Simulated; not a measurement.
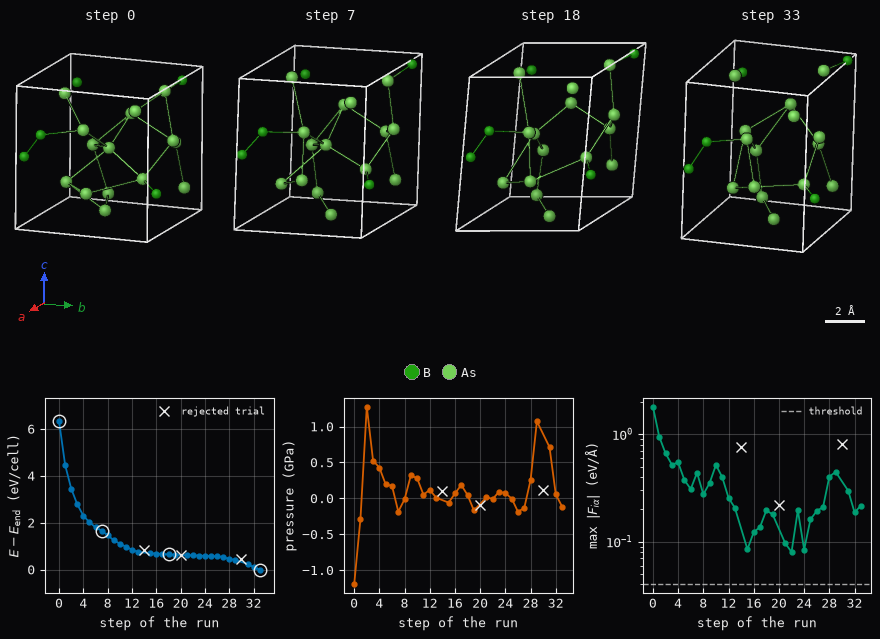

Frames of a relaxation of an amorphous cell of composition BAs3 (coarse preliminary run), marked on the history of the run. Style: ball-and-stick. Shown: the cell of the calculation (origin shifted), slightly off an axis.

Case: the last frame of the dynamics.

All numbers below come from DFT PBE, scalar-relativistic, plane waves, PAW. (plane-wave cutoff 420 eV; k-point mesh 2 × 2 × 2; occupations gaussian; smearing width 0.1 eV; mesh shifted by (0.5, 0.5, 0.5); no spin polarisation; cell and atoms relaxed; force threshold 0.04 eV/Å; at most 70 steps)

What happens along the run?

Answer. The run was cut off at its time limit before the relaxation converged, so the last structure is only a point on the way. The largest move relative to the cell is that of an As atom, 1.71 Å along [−1 −3 1]. Largest moves by element: As 1.71 Å, B 0.97 Å. The drawn cell changes as follows: a 7.116 → 7.271 Å (+2.2 %), b 7.459 → 7.075 Å (−5.2 %), c 7.561 → 8.175 Å (+8.1 %), β 91.2° → 97.7°, γ 88.1° → 81.6°; the volume changes by +2.8 %. Near-neighbour distances that change, for instance: As–As 2.487 → 4.913 Å, As–As 3.042 → 4.644 Å, As–B 2.790 → 4.290 Å, As–As 3.172 → 4.591 Å. New near contacts form, among them: As–As (3.33 → 2.52 Å), As–As (3.41 → 2.49 Å), As–As (3.85 → 2.53 Å), As–B (2.82 → 2.27 Å). Near contacts open, among them: As–As (2.49 → 4.91 Å), As–As (2.75 → 3.83 Å). Bond angles that change, for instance: As–As–As 102.8° → 138.7°, As–As–As 83.9° → 116.3°, B–As–B 143.0° → 114.2°. Over 30 accepted moves (33 points after the start) the energy falls by 6.319 eV per cell of the calculation. The largest force component goes from 1.8 to 0.22 eV/Å. Pressure: −1.20 GPa at the start and −0.11 GPa at the end. The line search rejected the trial steps at points 14, 20, 30 of the run, counted from 0. The run took 17 min on 2 threads of Intel(R) Xeon(R) Processor @ 2.50GHz (Skylake/Cascade Lake) (shared host), peak memory 0.93 GiB. From step 0 to 7: an As atom moves most (0.90 Å), volume +3.2 %, energy −4.660 eV per cell of the calculation. From step 7 to 18: an As atom moves most (1.02 Å), volume +4.1 %, energy −1.014 eV per cell of the calculation. From step 18 to 33: an As atom moves most (0.69 Å), volume −4.3 %, energy −0.645 eV per cell of the calculation.

Limits of the set-up: the periodic images lie only 7.1 Å apart, so the values are limited by the cell's size.
